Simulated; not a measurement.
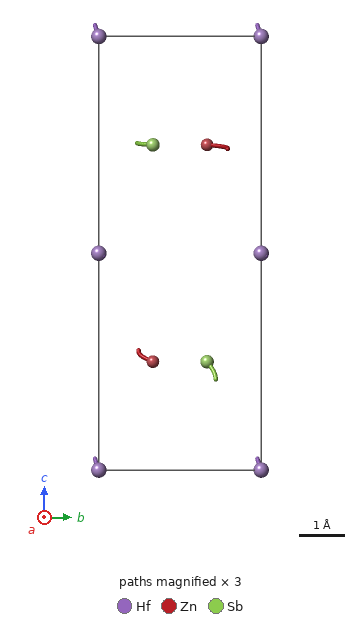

Molecular dynamics of a 6-atom cell of HfZnSb, 30 fs long. Dots mark each atom's position at evenly spaced times, in the colour of its element; spheres stand at the starting positions. The excursions are magnified 3 times. Seen along the a axis in the simulation cell.

Theory: DFT, PAW plane waves, LDA. Settings: plane-wave cutoff 420 eV; k-point mesh 4 × 4 × 2; Gaussian smearing 0.1 eV; Nosé-Hoover thermostat (NVT); set temperature 2000 K; time step 1 fs.

Question: Describe the motion.

Answer: Root-mean-square distances from the starting positions over the second half, with the common drift of all atoms taken out: Zn 0.16 Å, Sb 0.14 Å, Hf 0.07 Å. The run lasts only 30 fs, too short to tell vibration from diffusion. The conserved quantity stays between 0 and 0.096 meV per atom of its start. A straight-line fit has a slope that amounts to +0.12 meV per atom over 30 fs (under 0.1 % of the mean kinetic energy), and the ripple about it is under 0.1 % of the kinetic energy's fluctuation. With a drift under 2 % and a ripple under 7 %, the integration is accurate.

Limits of the set-up: the k-point mesh is coarse for a cell with partly filled bands.

Cost: 4.6 min on 2 threads of Arm Neoverse N1, with other jobs on the host, peak memory 0.59 GiB.
